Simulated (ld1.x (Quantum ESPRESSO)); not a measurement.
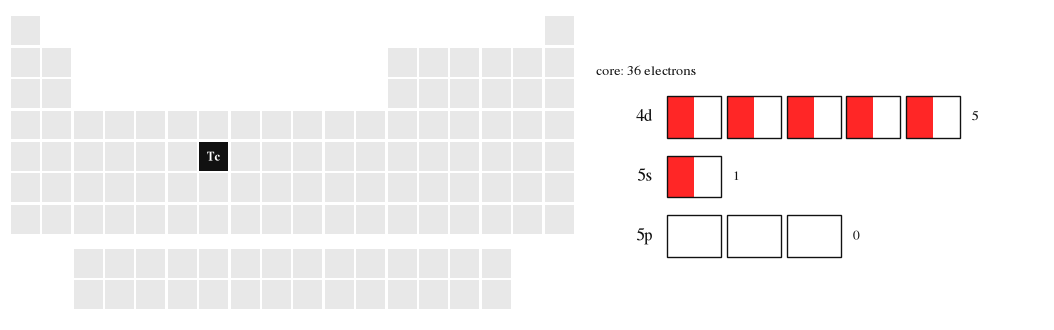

Left, the place of technetium in the periodic table; right, the valence shells of the reference configuration: a box for each of the 2l + 1 orbitals, shaded by the share of the shell that is filled, with the electron count at the right.

# Run report: Tc, pseudopotential generation (part 1 of 2)

- system: technetium (Tc, Z = 43), core [Kr], reference valence 4d5 5s1 5p0 (an ion of charge +1), valence charge 7.
- method: TM potential, PBEsol, fully relativistic, made with ld1.x (Quantum ESPRESSO) 7.5

Input file:
```
 &input
   title='Tc', zed=43., rel=2, dft='PBESOL', iswitch=3,
   config='[Kr] 4d5 5s1 5p0', rel_dist='average',
   nld=5, rlderiv=2.55, eminld=-3.0, emaxld=5.0, deld=0.02
 /
 &inputp
   pseudotype=2, tm=.true., lloc=-1, rcloc=1.95,
   nlcc=.true., rcore=1.05,
   file_pseudopw='Tc.UPF', file_wfcaegen='ae.wfc', file_wfcncgen='nc.wfc', file_beta='beta', file_chi='chi'
 /
3
5S  1  0   1.00   0.00  2.25  2.25  0.0
5P  2  1   0.00   0.00  2.35  2.35  0.0
4D  3  2   5.00   0.00  1.55  1.55  0.0
 &test
   configts(1)='4d5 5s1 5p0'
 /
```

Input of the test run:
```
 &input
   title='Tc', zed=43., rel=2, dft='PBESOL', iswitch=2,
   config='[Kr] 4d5 5s1 5p0', rel_dist='average'
 /
 &test
   file_pseudo='Tc.UPF', nconf=8,
   configts(1)='4d5 5s1 5p0',
   configts(2)='4d5 5s2 5p0',
   configts(3)='4d5 5s0 5p0',
   configts(4)='4d4 5s0 5p0',
   configts(5)='4d5 5s1.5 5p0',
   configts(6)='4d3 5s0 5p0',
   configts(7)='4d6 5s0 5p0',
   configts(8)='4d5 5s0 5p1'
 /
```

Launched with:
```bash
ld1.x < Tc.in > Tc.out
```

The program's output:
```
     Program LD1 v.7.5
     --------------------------- All-electron run ----------------------------

     Tc
     dirac relativistic calculation

     atomic number is 43.00
     dft =PBESOL   lsd =0 sic =0 latt =0  beta=0.20 tr2=1.0E-14
     Exchange-correlation= PBESOL
                           (   1   4  10   8   0   0   0)
     mesh =1231 r(mesh) = 100.86670 a.u. xmin = -7.00 dx = 0.01250
     1 Ry =  13.60569312 eV, c = 137.03599908

     n l j   nl                  e(Ry)          e(Ha)          e(eV)
     Spin orbit split results
     1 0 0.5 1S 1( 2.00)     -1532.6770      -766.3385    -20853.1331
     2 0 0.5 2S 1( 2.00)      -219.1117      -109.5559     -2981.1672
     2 1 0.5 2P 1( 2.00)      -202.1256      -101.0628     -2750.0593
     2 1 1.5 2P 1( 4.00)      -193.4423       -96.7211     -2631.9163
     3 0 0.5 3S 1( 2.00)       -38.6078       -19.3039      -525.2854
     3 1 0.5 3P 1( 2.00)       -32.0812       -16.0406      -436.4869
     3 1 1.5 3P 1( 4.00)       -30.6287       -15.3144      -416.7249
     4 0 0.5 4S 1( 2.00)        -5.9427        -2.9714       -80.8549
     4 1 0.5 4P 1( 2.00)        -4.0349        -2.0175       -54.8980
     4 1 1.5 4P 1( 4.00)        -3.8174        -1.9087       -51.9387
     3 2 1.5 3D 1( 4.00)       -19.0732        -9.5366      -259.5047
     3 2 2.5 3D 1( 6.00)       -18.7939        -9.3970      -255.7045
     4 2 1.5 4D 1( 2.00)        -1.0505        -0.5252       -14.2926
     4 2 2.5 4D 1( 3.00)        -1.0287        -0.5144       -13.9966
     5 0 0.5 5S 1( 1.00)        -0.8400        -0.4200       -11.4285
     5 1 0.5 5P 1( 0.00)        -0.5143        -0.2571        -6.9973
     5 1 1.5 5P 1( 0.00)        -0.4971        -0.2485        -6.7631
     Averaged results
     1 0     1S 1( 2.00)     -1532.6770      -766.3385    -20853.1331
     2 0     2S 1( 2.00)      -219.1117      -109.5559     -2981.1672
     2 1     2P 1( 6.00)      -196.3367       -98.1684     -2671.2973
     3 0     3S 1( 2.00)       -38.6078       -19.3039      -525.2854
     3 1     3P 1( 6.00)       -31.1129       -15.5564      -423.3123
     4 0     4S 1( 2.00)        -5.9427        -2.9714       -80.8549
     4 1     4P 1( 6.00)        -3.8899        -1.9450       -52.9251
     3 2     3D 1(10.00)       -18.9057        -9.4528      -257.2246
     4 2     4D 1( 5.00)        -1.0374        -0.5187       -14.1150
     5 0     5S 1( 1.00)        -0.8400        -0.4200       -11.4285
     5 1     5P 1( 0.00)        -0.5028        -0.2514        -6.8411

     final scf error:  1.4E-15 reached in  28 iterations

     Etot =   -8567.442744 Ry,   -4283.721372 Ha, -116565.996828 eV

     Ekin =    8898.913537 Ry,    4449.456769 Ha,  121075.886719 eV
     Encl =  -20685.063481 Ry,  -10342.531740 Ha, -281434.625949 eV
     Eh   =    3470.697684 Ry,    1735.348842 Ha,   47221.247609 eV
     Exc  =    -251.990485 Ry,    -125.995242 Ha,   -3428.505206 eV

     normalization and overlap integrals

     s(1S/1S) =  1.000000  <r> =   0.0343  <r2> =    0.0016  r(max) =   0.0224
     s(2S/2S) =  1.000000  <r> =   0.1493  <r2> =    0.0263  r(max) =   0.1257
     s(2P/2P) =  1.000000  <r> =   0.1271  <r2> =    0.0198  r(max) =   0.0979
     s(2P/2P) =  1.000000  <r> =   0.1318  <r2> =    0.0212  r(max) =   0.1017
     s(3S/3S) =  1.000000  <r> =   0.4155  <r2> =    0.1978  r(max) =   0.3730
     s(3P/3P) =  1.000000  <r> =   0.4093  <r2> =    0.1951  r(max) =   0.3593
     s(3P/3P) =  1.000000  <r> =   0.4199  <r2> =    0.2051  r(max) =   0.3684
     s(4S/4S) =  1.000000  <r> =   1.0578  <r2> =    1.2685  r(max) =   0.9525
     s(4P/4P) =  1.000000  <r> =   1.1520  <r2> =    1.5212  r(max) =   1.0013
     s(4P/4P) =  1.000000  <r> =   1.1823  <r2> =    1.6027  r(max) =   1.0266
     s(3D/3D) =  1.000000  <r> =   0.3971  <r2> =    0.1894  r(max) =   0.3092
     s(3D/3D) =  1.000000  <r> =   0.4006  <r2> =    0.1926  r(max) =   0.3131
     s(4D/4D) =  1.000000  <r> =   1.6606  <r2> =    3.3373  r(max) =   1.2697
     s(4D/4D) =  1.000000  <r> =   1.6793  <r2> =    3.4143  r(max) =   1.2697
     s(5S/5S) =  1.000000  <r> =   3.0176  <r2> =   10.3091  r(max) =   2.6216
     s(5P/5P) =  1.000000  <r> =   3.7530  <r2> =   16.0560  r(max) =   3.1623
     s(5P/5P) =  1.000000  <r> =   3.8466  <r2> =   16.8557  r(max) =   3.2424

     ------------------------ End of All-electron run ------------------------

     --------------------- Generating NC pseudopotential ---------------------

      Generating local potential from pseudized AE potential:
      Matching radius rcloc =   1.9500

      Local pseudo, rcloc= 1.942 Estimated cut-off energy=     6.41 Ry

      Computing core charge for nlcc:

       r > 1.05 : true rho core
       r < 1.05 : rho core = a sin(br)/r    a=  11.85  b=   2.16

      Integrated core pseudo-charge :  10.18

     Fully relativistic calculation: |psi|^2

     Wfc 5S LC norm =  0.99995564 SC norm =  0.00004130 missing  0.00000306

     Wfc 5P LC norm =  0.99997146 SC norm =  0.00002811 missing  0.00000043

     Wfc 5P LC norm =  0.99997271 SC norm =  0.00002258 missing  0.00000471

     Wfc 4D LC norm =  0.99985929 SC norm =  0.00014066 missing  0.00000005

     Wfc 4D LC norm =  0.99986205 SC norm =  0.00013562 missing  0.00000233

      Wfc   5S  rcut= 2.256  Using Troullier-Martins method

      Wfc   5P  rcut= 2.372  Using Troullier-Martins method

      Wfc   5P  rcut= 2.372  Using Troullier-Martins method

      Wfc   4D  rcut= 1.551  Using Troullier-Martins method

      Wfc   4D  rcut= 1.551  Using Troullier-Martins method

     ------------------- End of pseudopotential generation -------------------

     --------------------------- All-electron run ----------------------------

     Tc
     dirac relativistic calculation

     atomic number is 43.00
     dft =PBESOL   lsd =0 sic =0 latt =0  beta=0.20 tr2=1.0E-14
     Exchange-correlation= PBESOL
                           (   1   4  10   8   0   0   0)
     mesh =1231 r(mesh) = 100.86670 a.u. xmin = -7.00 dx = 0.01250
     1 Ry =  13.60569312 eV, c = 137.03599908

     n l j   nl                  e(Ry)          e(Ha)          e(eV)
     Spin orbit split results
     1 0 0.5 1S 1( 2.00)     -1532.6770      -766.3385    -20853.1331
     2 0 0.5 2S 1( 2.00)      -219.1117      -109.5559     -2981.1672
     2 1 0.5 2P 1( 2.00)      -202.1256      -101.0628     -2750.0593
     2 1 1.5 2P 1( 4.00)      -193.4423       -96.7211     -2631.9163
     3 0 0.5 3S 1( 2.00)       -38.6078       -19.3039      -525.2854
     3 1 0.5 3P 1( 2.00)       -32.0812       -16.0406      -436.4869
     3 1 1.5 3P 1( 4.00)       -30.6287       -15.3144      -416.7249
     4 0 0.5 4S 1( 2.00)        -5.9427        -2.9714       -80.8549
     4 1 0.5 4P 1( 2.00)        -4.0349        -2.0175       -54.8980
     4 1 1.5 4P 1( 4.00)        -3.8174        -1.9087       -51.9387
     3 2 1.5 3D 1( 4.00)       -19.0732        -9.5366      -259.5047
     3 2 2.5 3D 1( 6.00)       -18.7939        -9.3970      -255.7045
     4 2 1.5 4D 1( 2.00)        -1.0505        -0.5252       -14.2926
     4 2 2.5 4D 1( 3.00)        -1.0287        -0.5144       -13.9966
     5 0 0.5 5S 1( 1.00)        -0.8400        -0.4200       -11.4285
     5 1 0.5 5P 1( 0.00)        -0.5143        -0.2571        -6.9973
     5 1 1.5 5P 1( 0.00)        -0.4971        -0.2485        -6.7631
     Averaged results
     1 0     1S 1( 2.00)     -1532.6770      -766.3385    -20853.1331
     2 0     2S 1( 2.00)      -219.1117      -109.5559     -2981.1672
     2 1     2P 1( 6.00)      -196.3367       -98.1684     -2671.2973
     3 0     3S 1( 2.00)       -38.6078       -19.3039      -525.2854
     3 1     3P 1( 6.00)       -31.1129       -15.5564      -423.3123
     4 0     4S 1( 2.00)        -5.9427        -2.9714       -80.8549
     4 1     4P 1( 6.00)        -3.8899        -1.9450       -52.9251
     3 2     3D 1(10.00)       -18.9057        -9.4528      -257.2246
     4 2     4D 1( 5.00)        -1.0374        -0.5187       -14.1150
     5 0     5S 1( 1.00)        -0.8400        -0.4200       -11.4285
     5 1     5P 1( 0.00)        -0.5028        -0.2514        -6.8411

     final scf error:  1.4E-15 reached in  28 iterations

     Etot =   -8567.442744 Ry,   -4283.721372 Ha, -116565.996828 eV

     Ekin =    8898.913537 Ry,    4449.456769 Ha,  121075.886719 eV
     Encl =  -20685.063481 Ry,  -10342.531740 Ha, -281434.625949 eV
     Eh   =    3470.697684 Ry,    1735.348842 Ha,   47221.247609 eV
     Exc  =    -251.990485 Ry,    -125.995242 Ha,   -3428.505206 eV

     normalization and overlap integrals

     s(1S/1S) =  1.000000  <r> =   0.0343  <r2> =    0.0016  r(max) =   0.0224
     s(2S/2S) =  1.000000  <r> =   0.1493  <r2> =    0.0263  r(max) =   0.1257
     s(2P/2P) =  1.000000  <r> =   0.1271  <r2> =    0.0198  r(max) =   0.0979
     s(2P/2P) =  1.000000  <r> =   0.1318  <r2> =    0.0212  r(max) =   0.1017
     s(3S/3S) =  1.000000  <r> =   0.4155  <r2> =    0.1978  r(max) =   0.3730
     s(3P/3P) =  1.000000  <r> =   0.4093  <r2> =    0.1951  r(max) =   0.3593
     s(3P/3P) =  1.000000  <r> =   0.4199  <r2> =    0.2051  r(max) =   0.3684
     s(4S/4S) =  1.000000  <r> =   1.0578  <r2> =    1.2685  r(max) =   0.9525
     s(4P/4P) =  1.000000  <r> =   1.1520  <r2> =    1.5212  r(max) =   1.0013
     s(4P/4P) =  1.000000  <r> =   1.1823  <r2> =    1.6027  r(max) =   1.0266
     s(3D/3D) =  1.000000  <r> =   0.3971  <r2> =    0.1894  r(max) =   0.3092
     s(3D/3D) =  1.000000  <r> =   0.4006  <r2> =    0.1926  r(max) =   0.3131
     s(4D/4D) =  1.000000  <r> =   1.6606  <r2> =    3.3373  r(max) =   1.2697
     s(4D/4D) =  1.000000  <r> =   1.6793  <r2> =    3.4143  r(max) =   1.2697
     s(5S/5S) =  1.000000  <r> =   3.0176  <r2> =   10.3091  r(max) =   2.6216
     s(5P/5P) =  1.000000  <r> =   3.7530  <r2> =   16.0560  r(max) =   3.1623
     s(5P/5P) =  1.000000  <r> =   3.8466  <r2> =   16.8557  r(max) =   3.2424

     ------------------------ End of All-electron run ------------------------

     Computing logarithmic derivative in   2.54103
     Computing logarithmic derivative in   2.54103
     Computing the partial wave expansion
     R is outside the sphere for l=    0 j= 0.50
     R is outside the sphere for l=    1 j= 0.50
     R is outside the sphere for l=    1 j= 1.50
     R is outside the sphere for l=    2 j= 1.50
     R is outside the sphere for l=    2 j= 2.50

     ---------------------- Testing the pseudopotential ----------------------

     Tc
     dirac relativistic calculation

     atomic number is 43.00   valence charge is  7.00
     dft =PBESOL   lsd =0 sic =0 latt =0  beta=0.20 tr2=1.0E-14
     mesh =1231 r(mesh) = 100.86670 xmin = -7.00 dx = 0.01250

     n l  j  nl             e AE (Ry)       e PS (Ry)    De AE-PS (Ry)
     3 2 1.5 4D   1( 2.00)       -1.05049       -1.05046       -0.00003
     3 2 2.5 4D   1( 3.00)       -1.02873       -1.02875        0.00002
     1 0 0.5 5S   1( 1.00)       -0.83998       -0.83998        0.00000
     2 1 0.5 5P   1( 0.00)       -0.51429       -0.51428       -0.00001
     2 1 1.5 5P   1( 0.00)       -0.49708       -0.49708       -0.00000

     eps = 4.7E-15  iter =  7

     Etot =   -8567.442744 Ry,   -4283.721372 Ha, -116565.996828 eV
     Etotps =   -37.331699 Ry,     -18.665850 Ha,    -507.923641 eV

     Ekin =      23.386746 Ry,      11.693373 Ha,     318.192887 eV
     Encl =     -52.429983 Ry,     -26.214991 Ha,    -713.346255 eV
     Ehrt =      17.391117 Ry,       8.695558 Ha,     236.618199 eV
     Ecxc =     -21.377981 Ry,     -10.688990 Ha,    -290.862248 eV
     (Ecc =     -14.515409 Ry,      -7.257705 Ha,    -197.492205 eV)
     Epseu=      -4.301598 Ry,      -2.150799 Ha,     -58.526223 eV

     ---------------------- End of pseudopotential test ----------------------
```

Output of the test run (extracts):
```
     ---------------------- Testing the pseudopotential ----------------------

     Tc
     dirac relativistic calculation

     atomic number is 43.00   valence charge is  7.00
     dft =PBESOL   lsd =0 sic =0 latt =0  beta=0.20 tr2=1.0E-14
     mesh =1231 r(mesh) = 100.86670 xmin = -7.00 dx = 0.01250

     n l  j  nl             e AE (Ry)       e PS (Ry)    De AE-PS (Ry)
     3 2 1.5 4D   1( 2.00)       -1.05049       -1.05046       -0.00003
     3 2 2.5 4D   1( 3.00)       -1.02873       -1.02875        0.00002
     1 0 0.5 5S   1( 1.00)       -0.83998       -0.83998        0.00000
     2 1 0.5 5P   1( 0.00)       -0.51429       -0.51428       -0.00001
     2 1 1.5 5P   1( 0.00)       -0.49708       -0.49708       -0.00000

     eps = 4.6E-15  iter =  7

     Etot =   -8567.442744 Ry,   -4283.721372 Ha, -116565.996828 eV
     Etotps =   -37.331699 Ry,     -18.665850 Ha,    -507.923641 eV

     Ekin =      23.386746 Ry,      11.693373 Ha,     318.192887 eV
     Encl =     -52.429983 Ry,     -26.214991 Ha,    -713.346255 eV
     Ehrt =      17.391117 Ry,       8.695558 Ha,     236.618199 eV
     Ecxc =     -21.377981 Ry,     -10.688990 Ha,    -290.862248 eV
     (Ecc =     -14.515409 Ry,      -7.257705 Ha,    -197.492205 eV)
     Epseu=      -4.301598 Ry,      -2.150799 Ha,     -58.526223 eV

     ---------------------- End of pseudopotential test ----------------------

     ---------------------- Testing the pseudopotential ----------------------

     Tc
     dirac relativistic calculation

     atomic number is 43.00   valence charge is  7.00
     dft =PBESOL   lsd =0 sic =0 latt =0  beta=0.20 tr2=1.0E-14
     mesh =1231 r(mesh) = 100.86670 xmin = -7.00 dx = 0.01250

     n l  j  nl             e AE (Ry)       e PS (Ry)    De AE-PS (Ry)
     3 2 1.5 4D   1( 2.00)       -0.50295       -0.50491        0.00196
     3 2 2.5 4D   1( 3.00)       -0.48191       -0.48382        0.00192
     1 0 0.5 5S   1( 2.00)       -0.37344       -0.37272       -0.00072
     2 1 0.5 5P   1( 0.00)       -0.10834       -0.10866        0.00032
     2 1 1.5 5P   1( 0.00)       -0.09813       -0.09875        0.00062

     eps = 2.1E-15  iter =  9

     Etot =   -8568.045153 Ry,   -4284.022577 Ha, -116574.193019 eV
     Etotps =   -37.933657 Ry,     -18.966829 Ha,    -516.113699 eV
     dEtot_ae =      -0.602409 Ry
     dEtot_ps =      -0.601958 Ry,   Delta E=      -0.000451 Ry

     Ekin =      22.935045 Ry,      11.467523 Ha,     312.047188 eV
     Encl =     -56.239184 Ry,     -28.119592 Ha,    -765.173073 eV
     Ehrt =      20.940997 Ry,      10.470499 Ha,     284.916783 eV
     Ecxc =     -21.722309 Ry,     -10.861154 Ha,    -295.547063 eV
     (Ecc =     -14.515409 Ry,      -7.257705 Ha,    -197.492205 eV)
     Epseu=      -3.848208 Ry,      -1.924104 Ha,     -52.357534 eV

     ---------------------- End of pseudopotential test ----------------------

     ---------------------- Testing the pseudopotential ----------------------

     Tc
     dirac relativistic calculation

     atomic number is 43.00   valence charge is  7.00
     dft =PBESOL   lsd =0 sic =0 latt =0  beta=0.20 tr2=1.0E-14
     mesh =1231 r(mesh) = 100.86670 xmin = -7.00 dx = 0.01250

     n l  j  nl             e AE (Ry)       e PS (Ry)    De AE-PS (Ry)
     3 2 1.5 4D   1( 2.00)       -1.66656       -1.66506       -0.00150
     3 2 2.5 4D   1( 3.00)       -1.64383       -1.64248       -0.00135
     1 0 0.5 5S   1( 0.00)       -1.34698       -1.34935        0.00238
     2 1 0.5 5P   1( 0.00)       -0.96809       -0.97329        0.00520  !
     2 1 1.5 5P   1( 0.00)       -0.94425       -0.95266        0.00842  !

     eps = 2.9E-17  iter =  7

     Etot =   -8566.352000 Ry,   -4283.176000 Ha, -116551.156494 eV
     Etotps =   -36.239956 Ry,     -18.119978 Ha,    -493.069722 eV
     dEtot_ae =       1.090744 Ry
     dEtot_ps =       1.091743 Ry,   Delta E=      -0.000998 Ry

     Ekin =      23.914976 Ry,      11.957488 Ha,     325.379826 eV
     Encl =     -48.080472 Ry,     -24.040236 Ha,    -654.168147 eV
     Ehrt =      13.942395 Ry,       6.971198 Ha,     189.695950 eV
     Ecxc =     -21.018355 Ry,     -10.509177 Ha,    -285.969285 eV
     (Ecc =     -14.515409 Ry,      -7.257705 Ha,    -197.492205 eV)
     Epseu=      -4.998501 Ry,      -2.499250 Ha,     -68.008066 eV

     ---------------------- End of pseudopotential test ----------------------

     ---------------------- Testing the pseudopotential ----------------------

     Tc
     dirac relativistic calculation

     atomic number is 43.00   valence charge is  7.00
     dft =PBESOL   lsd =0 sic =0 latt =0  beta=0.20 tr2=1.0E-14
     mesh =1231 r(mesh) = 100.86670 xmin = -7.00 dx = 0.01250

     n l  j  nl             e AE (Ry)       e PS (Ry)    De AE-PS (Ry)
     3 2 1.5 4D   1( 1.60)       -2.59715       -2.62075        0.02360  !
     3 2 2.5 4D   1( 2.40)       -2.57150       -2.59488        0.02338  !
     1 0 0.5 5S   1( 0.00)       -2.02947       -2.03325        0.00378
     2 1 0.5 5P   1( 0.00)       -1.57974       -1.77657        0.19683  !
     2 1 1.5 5P   1( 0.00)       -1.54654       -1.87979        0.33325  !

     eps = 1.1E-17  iter =  7

     Etot =   -8564.243521 Ry,   -4282.121760 Ha, -116522.469173 eV
     Etotps =   -34.122076 Ry,     -17.061038 Ha,    -464.254495 eV
     dEtot_ae =       3.199224 Ry
     dEtot_ps =       3.209623 Ry,   Delta E=      -0.010399 Ry

     Ekin =      21.121246 Ry,      10.560623 Ha,     287.369186 eV
     Encl =     -40.216110 Ry,     -20.108055 Ha,    -547.168050 eV
     Ehrt =       9.513619 Ry,       4.756809 Ha,     129.439381 eV
     Ecxc =     -20.006975 Ry,     -10.003487 Ha,    -272.208762 eV
     (Ecc =     -14.515409 Ry,      -7.257705 Ha,    -197.492205 eV)
     Epseu=      -4.533856 Ry,      -2.266928 Ha,     -61.686250 eV

     ---------------------- End of pseudopotential test ----------------------

     ---------------------- Testing the pseudopotential ----------------------

     Tc
     dirac relativistic calculation

     atomic number is 43.00   valence charge is  7.00
     dft =PBESOL   lsd =0 sic =0 latt =0  beta=0.20 tr2=1.0E-14
     mesh =1231 r(mesh) = 100.86670 xmin = -7.00 dx = 0.01250

     n l  j  nl             e AE (Ry)       e PS (Ry)    De AE-PS (Ry)
     3 2 1.5 4D   1( 2.00)       -0.76682       -0.76778        0.00096
     3 2 2.5 4D   1( 3.00)       -0.74545       -0.74641        0.00096
     1 0 0.5 5S   1( 1.50)       -0.60027       -0.59977       -0.00050
     2 1 0.5 5P   1( 0.00)       -0.30321       -0.30318       -0.00003
     2 1 1.5 5P   1( 0.00)       -0.28935       -0.28949        0.00013

     eps = 6.7E-16  iter =  9

     Etot =   -8567.802349 Ry,   -4283.901175 Ha, -116570.889500 eV
     Etotps =   -37.691163 Ry,     -18.845581 Ha,    -512.814391 eV
     dEtot_ae =      -0.359605 Ry
     dEtot_ps =      -0.359463 Ry,   Delta E=      -0.000141 Ry

     Ekin =      23.150075 Ry,      11.575038 Ha,     314.972822 eV
     Encl =     -54.409494 Ry,     -27.204747 Ha,    -740.278873 eV
     Ehrt =      19.168525 Ry,       9.584263 Ha,     260.801071 eV
     Ecxc =     -21.554430 Ry,     -10.777215 Ha,    -293.262959 eV
     (Ecc =     -14.515409 Ry,      -7.257705 Ha,    -197.492205 eV)
     Epseu=      -4.045840 Ry,      -2.022920 Ha,     -55.046452 eV

     ---------------------- End of pseudopotential test ----------------------
```

(Continued in part 2.) Outcome of the run: generated, with a ghost state.

Run time: the run behind this took 1.7 s (wall time) on one thread (processor not recorded).
